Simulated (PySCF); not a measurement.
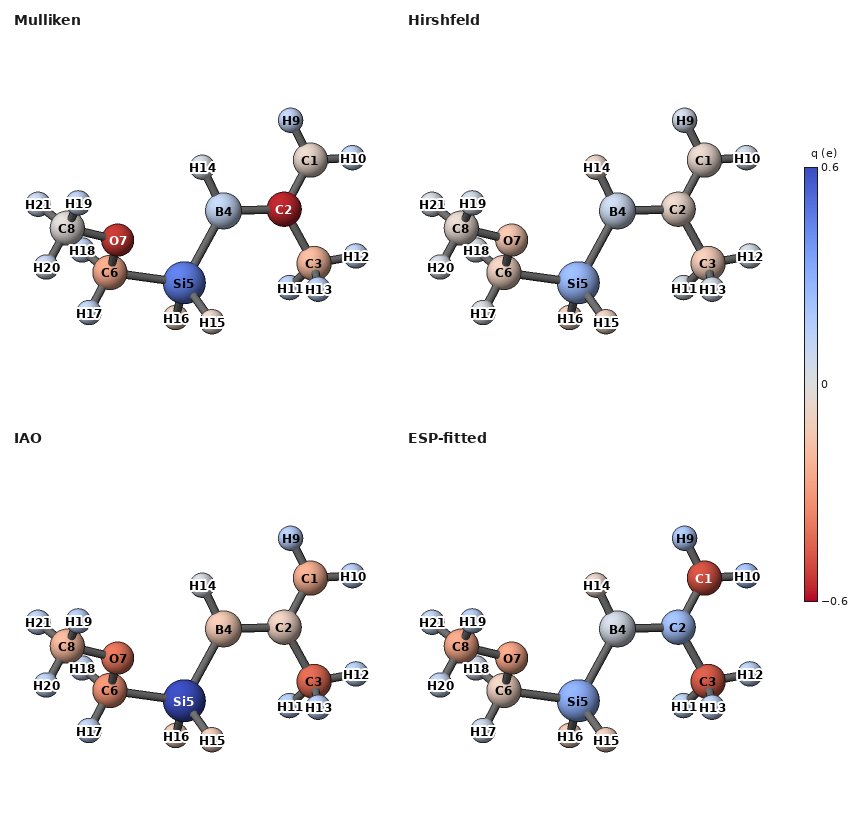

Atomic charges of one calculation by 4 schemes, on one colour scale. The geometry was computed by an optimisation with GFN2-xTB. No frequency run is at hand to confirm it as a minimum. Computed with PBE0/pcSseg-1 (PySCF 2.14.0).

On which atom do the schemes disagree most?

On C2 (from −0.56 to 0.22 e).

List the charges (e), one line for each set of equivalent atoms.

```tsv
atom	Mulliken	Hirshfeld	IAO	ESP-fitted
C1	−0.06	−0.05	−0.23	−0.47
C2	−0.56	−0.06	−0.09	0.22
C3	−0.19	−0.12	−0.42	−0.45
B4	0.11	0.08	−0.13	0.04
Si5	0.45	0.25	0.59	0.29
C6	−0.25	−0.09	−0.31	−0.08
O7	−0.53	−0.14	−0.39	−0.25
C8	−0.02	−0.04	−0.20	−0.25
H9	0.12	0.05	0.15	0.18
H10	0.11	0.05	0.15	0.20
H11	0.13	0.04	0.15	0.12
H12	0.11	0.04	0.14	0.13
H13	0.13	0.04	0.15	0.13
H14	0.04	−0.06	0.03	−0.07
H15	−0.05	−0.08	−0.10	−0.10
H16	−0.07	−0.08	−0.12	−0.12
H17	0.12	0.03	0.12	0.07
H18	0.11	0.03	0.12	0.07
H19	0.12	0.05	0.15	0.14
H20	0.08	0.03	0.12	0.11
H21	0.08	0.03	0.12	0.10
```

The geometry is semi-empirical. Around B, Si such bond lengths and angles can be off by a tenth of an ångström or more and by several degrees, and values that hang on the shape move with them.

Cost: the PBE0/pcSseg-1 NMR shielding run behind this (21 atoms in its input) took 76 s of wall time on one thread of Arm Neoverse N1, with a peak memory of 0.98 GiB. The host was shared, so the time is rough.
